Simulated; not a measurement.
**TaBr: one candidate of a structure search**

Where does this trial cell of TaBr go when cell and atoms are let free?

Method: DFT PBE, scalar-relativistic, plane waves, PAW.

### Step 1. The structure to begin with

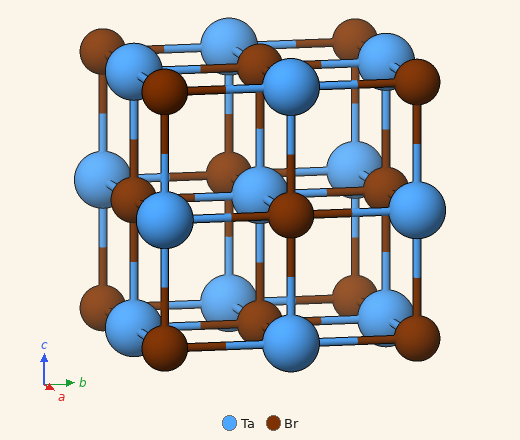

Start, viewed slightly off an axis; tantalum blue, bromine brown. Atoms on the faces are drawn again on the opposite ones. The cell drawn here is the conventional one.

Structure file:

```cif
data_structure
_symmetry_space_group_name_H-M 'Fm-3m'
_symmetry_Int_Tables_number 225
_cell_length_a 5.9251
_cell_length_b 5.9251
_cell_length_c 5.9251
_cell_angle_alpha 90.000
_cell_angle_beta 90.000
_cell_angle_gamma 90.000
_cell_volume 208.01
loop_
_atom_site_label
_atom_site_type_symbol
_atom_site_symmetry_multiplicity
_atom_site_Wyckoff_symbol
_atom_site_fract_x
_atom_site_fract_y
_atom_site_fract_z
_atom_site_occupancy
Ta1 Ta 4 b 0.50000 0.00000 0.00000 1
Br1 Br 4 a 0.00000 0.00000 0.00000 1
```

Recipe of the guess: random cell by space group and Wyckoff sites (Fm-3m, No. 225). Its size is a rough estimate.

### Step 2. Probe: one point on a coarse mesh

input.yaml reads:

```yaml
crystal:
  lattice:
    - [0.0, 2.96252956, 2.96252956]
    - [2.96252956, 0.0, 2.96252956]
    - [2.96252956, 2.96252956, 0.0]
  atoms:
    - { symbol: Ta, position: [0.5, 0.5, 0.5] }
    - { symbol: Br, position: [0.0, 0.0, 0.0] }
basis:
  ecutwfc: 420
kpoints:
  mp_grid: { grid: [6, 6, 6] }
hamiltonian:
  xc: pbe
scf:
  occupations: { method: gaussian, width: 0.1 }
  lower_state_search: "off"
output:
  forces: true
  stress: true
  eigenvalues: true
```

On the command line:

```console
> dft run input.yaml --threads 1 --pin off --max-ram 2560MiB --backend cpu --events-out ev --progress --plain --runs-dir out
```

Log, cut to the lines that bear on the results:

```text
[...]
SCF converged after 6 iterations
Free energy (F): -12711.721945 eV
[...]
E sigma→0 (E₀):  -12711.709788 eV
Entropy (-TS):   -0.024313 eV (-12.156 meV/atom)
Fermi energy:    10.532370 eV
[...]
--- Forces (eV/Å), atoms counted from 1 ---
  atom   1  Ta     0.00000000     0.00000000     0.00000000
  atom   2  Br    -0.00000000     0.00000000    -0.00000000
[...]
--- Stress (GPa, compression-positive) ---
      -11.982374       0.000000       0.000000
        0.000000     -11.982374       0.000000
        0.000000       0.000000     -11.982374
  P = ⅓ Tr σ = -11.9824 GPa (-119.824 kbar)
--- Band table (eV; the first three rows and the last of 16) ---
  k-point 0: bands = ["-58.7244", "-25.1638", "-25.1638", "-25.1638", "-7.3569", "5.5994", "5.5994", "5.5994", "8.1679", "9.5180", "9.5180", "9.5180", "9.8137", "9.8137", "17.6370", "20.3207", "20.3207", "20.3207"]
[...]
```

Run time: 0.74 s. Hardware: 1 thread of Intel Xeon 6975P-C (Granite Rapids), shared host; peak memory 0.35 GiB.

The probe gives pressure -12.0 GPa, largest force 0.00 eV/Å, gap on this mesh none (metal). A cheap, loose relaxation comes first.

### Step 3. Spin check on a coarse mesh

input.yaml: that of step 2 with these lines changed.

```diff
@@ -6,3 +6,3 @@
   atoms:
-    - { symbol: Ta, position: [0.5, 0.5, 0.5] }
+    - { symbol: Ta, position: [0.5, 0.5, 0.5], spin: 1.0 }
     - { symbol: Br, position: [0.0, 0.0, 0.0] }
@@ -21 +21,4 @@
   eigenvalues: true
+  populations: true
+magnetization:
+  spin_polarized: true
```

On the command line:

```console
> dft run input.yaml --threads 1 --pin off --max-ram 2560MiB --backend cpu --events-out ev --progress --plain --runs-dir out
```

Log, cut to the lines that bear on the results:

```text
[...]
SCF converged after 16 iterations
Magnetization: 0.4145 μB (10.2073 up, 9.7927 down)
Absolute magnetization: 0.4327 μB (∫|ρ↑−ρ↓|, with the PAW one-centre terms)
Spin contamination: 0.0013 ħ² per cell (⟨S²⟩ above its minimum at these occupations)
Per-site moments (μB) at R_I (Å): [(0.30066211668078036, 1.2220434435000003), (0.004270757115009284, 1.2220434435000003)]
Free energy (F): -12711.726378 eV
[...]
E sigma→0 (E₀):  -12711.719236 eV
Entropy (-TS):   -0.014285 eV (-7.142 meV/atom)
Fermi energy:    10.493985 eV
[...]
--- Forces (eV/Å), atoms counted from 1 ---
  atom   1  Ta     0.00000000    -0.00000000     0.00000000
  atom   2  Br    -0.00000000     0.00000000     0.00000000
[...]
--- Stress (GPa, compression-positive) ---
      -11.776290       0.000000       0.000000
        0.000000     -11.776290       0.000000
        0.000000       0.000000     -11.776290
  P = ⅓ Tr σ = -11.7763 GPa (-117.763 kbar)
--- Band table (eV; the first three rows and the last of 32) ---
  k-point 0 ↑: bands = ["-58.8033", "-25.2682", "-25.2682", "-25.2682", "-7.3613", "5.5918", "5.5918", "5.5918", "8.0989", "9.4111", "9.4111", "9.4111", "9.6753", "9.6753", "17.6473"]
[...]
--- Löwdin populations: 2 sites ---
  site symbol       q [e]    m [muB]
     0     Ta     12.8947     0.4177
     1     Br      6.9342    -0.0099
  spilling = 0.008552 (of n_electrons = 20.000000)
```

Wall time 1.7 s (1 thread of Intel Xeon 6975P-C (Granite Rapids), shared host); peak memory 0.36 GiB.

Per atom:

| atom | moment in the atom's sphere (μB) | Löwdin electrons |
| --- | --- | --- |
| Ta1 | 0.30 | 12.89 |
| Br2 | 0.00 | 6.93 |

The Löwdin counts miss 0.17 of the 20 electrons, which the atomic orbitals do not span, so they are no charges.

The same cell is solved with trial moments on Ta. The largest site moment that stays is 0.30 μB and the cell's total 0.41 μB. The workflow keeps spin only above 0.25 μB on a site, so spin is kept from here on.

### Step 4. Coarse relaxation

input.yaml: that of step 3 with these lines changed.

```diff
@@ -24 +24,6 @@
   spin_polarized: true
+relax:
+  adjacent_minimum: "off"
+  f_tol: 0.04
+  max_steps: 70
+  cell: { stress_tol: 0.4 }
```

On the command line:

```console
> dft run input.yaml --threads 1 --pin off --max-ram 2560MiB --backend cpu --events-out ev --progress --plain --runs-dir out
```

Log:

```text
Warning: RAYON_NUM_THREADS=1 ignored (pool sized by the plan → 1); use --threads N
Engine: dft, x86_64-unknown-linux-gnu
Pseudopotentials: kind: paw
Pseudopotential: Ta, paw, valence charge 13, recommended cutoff 420 eV (normal), Ta.paw
Pseudopotential: Br, paw, valence charge 7, recommended cutoff 420 eV (normal), Br.paw
Functional definition: PBE
  parameter kappa = 0.804
  parameter beta = 0.06672455060314922
  exchange = pbe_x(kappa = kappa, mu = beta*pi^2/3)
  correlation = pbe_c(beta = beta)
Crystal: 2 atoms, lattice volume = 52.002 Å³
Basis set: ecut = 420 eV, 965 PW (Γ), exchange–correlation on 60×60×60 points (8 copies of the dense FFT grid, shifted against one another)
Bands: 15, of which v1, the nominal top of the filled ones, is band 10 counted from 1 (9 counted from 0)
Symmetry: 48 space group operations
Space group: Fm-3m (ITA 225), of the structure as read, at distance tolerance 3.7e-5 Å
Magnetic group: BNS 225.116 (UNI 1618), of the structure as read, at distance tolerance 3.7e-5 Å
k-points: 16 of 216
Non-local potential: Ta, projectors of the file, l = 0: 3, l = 1: 2, l = 2: 2, l = 3: 1
Non-local potential: Br, projectors of the file, l = 0: 2, l = 1: 2, l = 2: 2
PAW form: soft (Blöchl's): semilocal exchange-correlation on the pseudo side does not see the compensation charge
PAW one-centre angular grid: Ta, 590 points (default); XC on 64 Gauss nodes
PAW one-centre angular grid: Br, 110 points (default); XC on 64 Gauss nodes
Initial density: superposition of atomic densities (chi_scale 0.1, normalization cell, long waves kept (reshape's long-wave potential 0.00 eV rms))
Starting moments: Σ|m| = 1 μB on 1 of 2 sites
Initial wavefunctions: pseudopotential atomic-orbital guess
Functional: x = pbe(κ = 0.804, μ = 0.2195149727645171), c = pbe(β = 0.06672455060314922)
SCF iter   1: F=—  HF=-12713.110137 eV  |F-HF|=—  |Δ(HF+E_count)|=         —  Δρ=4.35e-2 (↑3.64e-2 ↓4.35e-2)  dr2=6.27e0  dr2_m=9.75e-2  M=1.025 μB ∫|m|=1.051 μB  β_m=0.30  ethr=3.10e-3  ⟨swp⟩=5.8  Hψ=2637  notcnv=0
preconditioner: auto → Kerker (q_TF=auto, 2.327 Å⁻¹)  [metal: Δε(μ)=0.040 eV  Ē_g=7.095 eV  σ=0.100 eV  W_gap=0.22  n_scr=14 (ndim 8)  ℏωp=17.8 eV  f_vac=0.000  D(μ)=7.04/eV (n_scr^D=112)]
spin=Collinear: Kerker preconditioning applied to the charge; magnetization (m = ρ↑ − ρ↓) channel mixes plain (no charge-response kernel on spin).
SCF iter   2: F=—  HF=-12712.130125 eV  |F-HF|=—  |Δ(HF+E_count)|=   9.80e-1  Δρ=2.71e-2 (↑1.79e-2 ↓2.71e-2)  dr2=1.74e0  dr2_m=7.08e-2  M=0.818 μB ∫|m|=0.838 μB  β_m=0.30  ethr=3.10e-3  ⟨swp⟩=2.5  Hψ=1010  notcnv=0  defer=4
SCF iter   3: F=—  HF=-12711.722883 eV  |F-HF|=—  |Δ(HF+E_count)|=   4.07e-1  Δρ=1.22e-2 (↑1.22e-2 ↓1.14e-2)  dr2=5.06e-2  dr2_m=5.96e-2  M=0.658 μB ∫|m|=0.683 μB  β_m=0.30  ethr=3.10e-3  ⟨swp⟩=2.2  Hψ=818  notcnv=0  defer=4
SCF iter   4: F=—  HF=-12711.714542 eV  |F-HF|=—  |Δ(HF+E_count)|=   8.34e-3  Δρ=1.01e-2 (↑1.01e-2 ↓7.15e-3)  dr2=2.36e-2  dr2_m=3.29e-2  M=0.653 μB ∫|m|=0.671 μB  β_m=0.30  ethr=2.53e-4  ⟨swp⟩=2.1  Hψ=987  notcnv=0  defer=7
SCF iter   5: F=—  HF=-12711.717098 eV  |F-HF|=—  |Δ(HF+E_count)|=   2.56e-3  Δρ=6.18e-3 (↑6.01e-3 ↓6.18e-3)  dr2=1.70e-3  dr2_m=1.74e-2  M=0.627 μB ∫|m|=0.649 μB  β_m=0.30  ethr=1.18e-4  ⟨swp⟩=2.4  Hψ=686  notcnv=0  defer=7
SCF iter   6: F=—  HF=-12711.719956 eV  |F-HF|=—  |Δ(HF+E_count)|=   2.86e-3  Δρ=4.97e-3 (↑4.15e-3 ↓4.97e-3)  dr2=1.53e-3  dr2_m=9.80e-3  M=0.601 μB ∫|m|=0.627 μB  β_m=0.30  ethr=8.51e-6  ⟨swp⟩=2.0  Hψ=666  notcnv=0  defer=7
SCF iter   7: F=—  HF=-12711.721565 eV  |F-HF|=—  |Δ(HF+E_count)|=   1.61e-3  Δρ=3.54e-3 (↑3.54e-3 ↓3.52e-3)  dr2=4.38e-5  dr2_m=5.91e-3  M=0.581 μB ∫|m|=0.607 μB  β_m=0.30  ethr=7.65e-6  ⟨swp⟩=2.4  Hψ=695  notcnv=0  defer=7
Mixer restart at iter 7: flushing history
spin-set hold released at iteration 7 (site moments contracting): the magnetisation degrees of freedom join the quasi-Newton model from the next iteration; the mixer history was flushed
SCF iter   8: F=—  HF=-12711.722794 eV  |F-HF|=—  |Δ(HF+E_count)|=   1.23e-3  Δρ=2.77e-3 (↑2.77e-3 ↓2.74e-3)  dr2=2.95e-5  dr2_m=3.61e-3  M=0.563 μB ∫|m|=0.590 μB  β_m=0.63  ethr=2.19e-7  ⟨swp⟩=2.5  Hψ=825  notcnv=0  defer=7
SCF iter   9: F=—  HF=-12711.725519 eV  |F-HF|=—  |Δ(HF+E_count)|=   2.73e-3  Δρ=6.67e-4 (↑6.67e-4 ↓6.19e-4)  dr2=2.05e-5  dr2_m=1.86e-4  M=0.483 μB ∫|m|=0.510 μB  β_m=0.82  ethr=1.48e-7  ⟨swp⟩=2.9  Hψ=908  notcnv=0  defer=7
SCF iter  10: F=—  HF=-12711.726197 eV  |F-HF|=—  |Δ(HF+E_count)|=   6.77e-4  Δρ=3.20e-4 (↑2.53e-4 ↓3.20e-4)  dr2=4.70e-6  dr2_m=3.79e-5  M=0.441 μB ∫|m|=0.464 μB  β_m=0.91  ethr=1.02e-7  ⟨swp⟩=2.6  Hψ=887  notcnv=0  defer=7
SCF iter  11: F=—  HF=-12711.726366 eV  |F-HF|=—  |Δ(HF+E_count)|=   1.70e-4  Δρ=1.01e-4 (↑1.01e-4 ↓6.51e-5)  dr2=6.24e-7  dr2_m=3.15e-6  M=0.417 μB ∫|m|=0.436 μB  β_m=0.96  ethr=2.35e-8  ⟨swp⟩=3.1  Hψ=993  notcnv=0  defer=7
SCF iter  12: F=—  HF=-12711.726376 eV  |F-HF|=—  |Δ(HF+E_count)|=   9.52e-6  Δρ=3.76e-5 (↑3.76e-5 ↓3.20e-5)  dr2=2.83e-7  dr2_m=5.26e-7  M=0.417 μB ∫|m|=0.435 μB  β_m=0.98  ethr=3.12e-9  ⟨swp⟩=2.3  Hψ=853  notcnv=0  defer=7
iter 13 did not close the SCF: its close was put off for a magnetic moment that had not settled (scf_convergence_deferred on its scf_iter line)
SCF iter  13: F=-12711.726378 eV  HF=-12711.726378 eV  |F-HF|=3.58e-8  |Δ(HF+E_count)|=   1.86e-6  Δρ=1.03e-5 (↑1.03e-5 ↓6.75e-6)  dr2=2.25e-8  dr2_m=3.04e-8  M=0.415 μB ∫|m|=0.433 μB  β_m=0.99  ethr=5.00e-10  ⟨swp⟩=4.6  Hψ=2163  notcnv=0
iter 14 did not close the SCF: its close was put off for a magnetic moment that had not settled (scf_convergence_deferred on its scf_iter line)
SCF iter  14: F=-12711.726378 eV  HF=-12711.726378 eV  |F-HF|=4.91e-11  |Δ(HF+E_count)|=   8.31e-8  Δρ=4.93e-6 (↑4.93e-6 ↓3.31e-6)  dr2=1.02e-8  dr2_m=6.62e-9  M=0.414 μB ∫|m|=0.432 μB  β_m=0.90  ethr=1.13e-10  ⟨swp⟩=2.4  Hψ=1703  notcnv=0
iter 15 did not close the SCF: its close was put off for a magnetic moment that had not settled (scf_convergence_deferred on its scf_iter line)
SCF iter  15: F=-12711.726378 eV  HF=-12711.726378 eV  |F-HF|=5.46e-11  |Δ(HF+E_count)|=   1.58e-8  Δρ=9.07e-7 (↑9.07e-7 ↓6.88e-7)  dr2=5.04e-10  dr2_m=2.19e-10  M=0.414 μB ∫|m|=0.433 μB  β_m=0.95  ethr=5.12e-11  ⟨swp⟩=1.6  Hψ=1467  notcnv=0
SCF iter  16: F=-12711.726378 eV  HF=-12711.726378 eV  |F-HF|=1.64e-11  |Δ(HF+E_count)|=  5.26e-10  Δρ=1.35e-7 (↑1.35e-7 ↓1.33e-7)  dr2=1.02e-11  dr2_m=6.40e-12  M=0.415 μB ∫|m|=0.433 μB  ethr=2.52e-12  ⟨swp⟩=1.0  Hψ=1349  notcnv=0
SCF 1 converged in 16 iterations: F = -12711.726378 eV  dr2 = 1.02e-11
relax step   1: F+E_penalty+E_count = -12711.72637794 eV  Δ(F+E_penalty+E_count) = +0.000e0 eV  max|allowed force component| = 2.248e-29 eV/Å  Δτ_max = 0.0000 Å  P = -11.776 GPa  Ω = 52.002 Å³  (16 SCF iters, dr2 threshold 1.00e-7 eV, accepted)
[... 19 lines left out ...]
relax step   2: F+E_penalty+E_count = -12712.17292650 eV  Δ(F+E_penalty+E_count) = -4.465e-1 eV  max|allowed force component| = 6.705e-29 eV/Å  Δτ_max = 0.0000 Å  P = -6.878 GPa  Ω = 44.761 Å³  energy of the carried Pulay correction = +1.036e-3 eV  (8 SCF iters, dr2 threshold 2.00e-7 eV, accepted)
[... 18 lines left out ...]
relax step   3: F+E_penalty+E_count = -12712.26896129 eV  Δ(F+E_penalty+E_count) = -9.603e-2 eV  max|allowed force component| = 7.790e-30 eV/Å  Δτ_max = 0.0000 Å  P = +3.944 GPa  Ω = 38.226 Å³  energy of the carried Pulay correction = +2.114e-3 eV  (9 SCF iters, dr2 threshold 2.00e-7 eV, accepted)
[... 17 lines left out ...]
relax step   4: F+E_penalty+E_count = -12712.28595530 eV  Δ(F+E_penalty+E_count) = -1.699e-2 eV  max|allowed force component| = 3.602e-29 eV/Å  Δτ_max = 0.0000 Å  P = -1.033 GPa  Ω = 40.374 Å³  energy of the carried Pulay correction = +1.742e-3 eV  (8 SCF iters, dr2 threshold 2.00e-7 eV, accepted)
[... 12 lines left out ...]
relax step   5: F+E_penalty+E_count = -12712.28780346 eV  Δ(F+E_penalty+E_count) = -1.848e-3 eV  max|allowed force component| = 4.498e-29 eV/Å  Δτ_max = 0.0000 Å  P = -0.023 GPa  Ω = 39.855 Å³  energy of the carried Pulay correction = +1.830e-3 eV  (6 SCF iters, dr2 threshold 2.00e-7 eV, accepted)
[... 10 lines left out ...]
relax step   6: F+E_penalty+E_count = -12712.28670326 eV  Δ(F+E_penalty+E_count) = +1.100e-3 eV  max|allowed force component| = 2.281e-29 eV/Å  Δτ_max = 0.0000 Å  P = -0.038 GPa  Ω = 39.855 Å³  stress off target by 3.79e-2 GPa  SCF on the basis re-selected at this cell (its energy is not comparable with the rows above)  (4 SCF iters)
basis re-selected at this cell: Δ(F+E_penalty+E_count) = +1.100e-3 eV, ΔP = -0.015 GPa vs the last step (what re-selecting the basis moved, of the pressure what is left beyond the Pulay correction that the steps carried, after the strain that the cell walked since its last selection, with what the two solves' SCF thresholds leave and, on support functions, any second-order correction that the steps lacked; it is no measure of the basis error at this ecutwfc). The dense FFT grid was sized anew with the basis: this SCF ran on 27×27×27 points, the steps before it on 30×30×30, so part of this shift can come from that change (see relax.cell in the input reference). This SCF's stress stands 3.79e-2 GPa from its target on what of the cell is left free (relax.cell.stress_tol is 4.00e-1 GPa) and its largest allowed force component is 2.28e-29 eV/Å (relax.f_tol is 4.00e-2 eV/Å): within both
SCF converged after 4 iterations
Magnetization: 0.3847 μB (10.1923 up, 9.8077 down)
Absolute magnetization: 0.3853 μB (∫|ρ↑−ρ↓|, with the PAW one-centre terms)
Spin contamination: 0.0004 ħ² per cell (⟨S²⟩ above its minimum at these occupations)
Per-site moments (μB) at R_I (Å): [(0.22705666050284762, 1.11834663397964), (0.015460725797479662, 1.11834663397964)]
Free energy (F): -12712.286703 eV
Harris-Foulkes:  -12712.286703 eV  (|F-HF|=2.91e-11)
Internal energy: -12712.268743 eV  (E = F + TS)
E sigma→0 (E₀):  -12712.277723 eV
Entropy (-TS):   -0.017960 eV (-8.980 meV/atom)
Fermi energy:    14.884392 eV
--- Per-component energies (eV) ---
  E_band       = -139.050738
  E_kinetic    = 502.097690
  E_local      = -872.007188  (includes V_loc(G=0)·N_el)
  E_nonlocal   = 85.327202
  E_hartree    = 288.552382
  E_xc         = -481.873216
  E_vxc        = -306.707592  (∫ρ·V_xc dr)
  E_paw        = -10643.860936  (= ΣΔE_a)
  E_vpaw       = -124.865737  (= ΣTr[D̂ρ^β])
  E_aug_tail   = 0.000146  (compensation charges beyond the density's cutoff)
  E_ewald      = -1590.504821
  E_smearing   = -0.017960  (= −TS)
  E_closure    = 0.000000  (closes the sum)
  Σ components = -12712.286703   (vs F -12712.286703, Δ=0.00e0)
--- Forces (eV/Å), atoms counted from 1 ---
  atom   1  Ta     0.00000000    -0.00000000    -0.00000000
  atom   2  Br     0.00000000     0.00000000    -0.00000000
  max |Σ_I F_I| component: 5.01e-29 eV/Å
--- Stress (GPa, compression-positive) ---
       -0.037865      -0.000000      -0.000000
       -0.000000      -0.037865       0.000000
       -0.000000       0.000000      -0.037865
  P = ⅓ Tr σ = -0.0379 GPa (-0.379 kbar)
--- Band table (eV; the first three rows and the last of 32) ---
  k-point 0 ↑: bands = ["-54.0067", "-20.5603", "-20.5603", "-20.5603", "-4.5387", "9.2989", "9.2989", "9.2989", "13.0512", "13.0512", "13.0512", "13.2689", "13.5455", "13.5455", "21.6944"]
  k-point 1 ↑: bands = ["-54.0061", "-20.5861", "-20.5626", "-20.5626", "-4.3283", "7.8175", "8.6579", "8.6579", "13.2280", "13.4995", "13.4995", "14.6861", "14.6861", "15.0194", "22.1767"]
  k-point 2 ↑: bands = ["-54.0048", "-20.6371", "-20.5671", "-20.5671", "-3.8657", "5.9697", "7.8055", "7.8055", "13.9355", "14.5736", "14.5736", "16.9520", "16.9643", "16.9643", "20.5660"]
  k-point 15 ↓: bands = ["-53.8910", "-20.4716", "-20.4477", "-20.4381", "-3.7303", "6.9533", "7.3564", "7.6604", "12.9629", "14.8615", "15.4622", "16.0454", "16.4487", "17.8601", "21.5182"]
--- Relaxed structure (5 steps of the walk, 5 accepted, 1 SCFs on fresh bases) ---
  F+E_penalty+E_count = -12712.28670326 eV   max|allowed force component| = 2.281e-29 eV/Å   (the final SCF, on the basis selected at the relaxed cell)
  cell:  # Å, volume = 39.8554 Å³
    - [-6.877906357063997e-33, 2.7111433551021578, 2.7111433551021573]
    - [2.7111433551021573, 5.341184166164813e-34, 2.7111433551021573]
    - [2.7111433551021573, 2.7111433551021578, -3.0572729792298628e-33]
  atoms:
    - { symbol: Ta, position: [0.49999999999999994, 0.5, 0.5] }
    - { symbol: Br, position: [-5.4174704004215134e-36, 8.803389400992926e-36, 1.4220859801952576e-35] }
--- Löwdin populations: 2 sites ---
  site symbol       q [e]    m [muB]
     0     Ta     13.0993     0.3670
     1     Br      6.6618     0.0038
  spilling = 0.011945 (of n_electrons = 20.000000)
```

Wall time 7.9 s (1 thread of Intel Xeon 6975P-C (Granite Rapids), shared host); peak memory 0.37 GiB.

The steps of the relaxation:

```csv
step,energy from step 1 (eV/cell),largest force component (eV/Å),pressure (GPa),volume (Å³)
1,0.0000,0.0000,-11.78,52.00
2,-0.4465,0.0000,-6.88,44.76
3,-0.5426,0.0000,3.94,38.23
4,-0.5596,0.0000,-1.03,40.37
5,-0.5614,0.0000,-0.02,39.86
6,-0.5603,0.0000,-0.04,39.86
```

Step 1 is the start. Step 6 repeats the geometry before it on a plane-wave basis chosen anew for that cell, so its energy need not be comparable with the rows above.

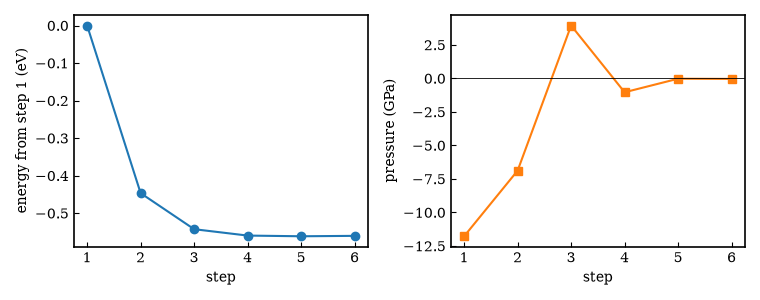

Energy and pressure along the relaxation.

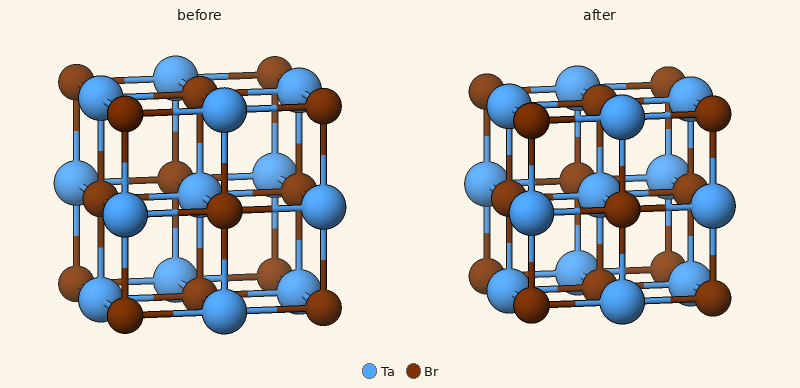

The structure before (left) and after (right) the relaxation, drawn at the same scale.

Lengths and angles in the start's conventional setting:

|  | before | after | change |
| --- | --- | --- | --- |
| a (Å) | 5.925 | 5.422 | -8.5 % |
| b (Å) | 5.925 | 5.422 | -8.5 % |
| c (Å) | 5.925 | 5.422 | -8.5 % |
| volume (Å³/atom) | 26.00 | 19.93 | -23.4 % |
| shortest distance (Å) | 2.963 | 2.711 | -8.5 % |
| space group (0.01 Å) | Fm-3m | Fm-3m | same |

The run keeps the 48 symmetry operations of the start, so it could not have lowered the symmetry.

Site by site:

| atom | moment in the atom's sphere (μB) | Löwdin electrons |
| --- | --- | --- |
| Ta1 | 0.23 | 13.10 |
| Br2 | 0.02 | 6.66 |

The Löwdin counts miss 0.24 of the 20 electrons, which the atomic orbitals do not span, so they are no charges.

(Part 1 of 2 ends here.)
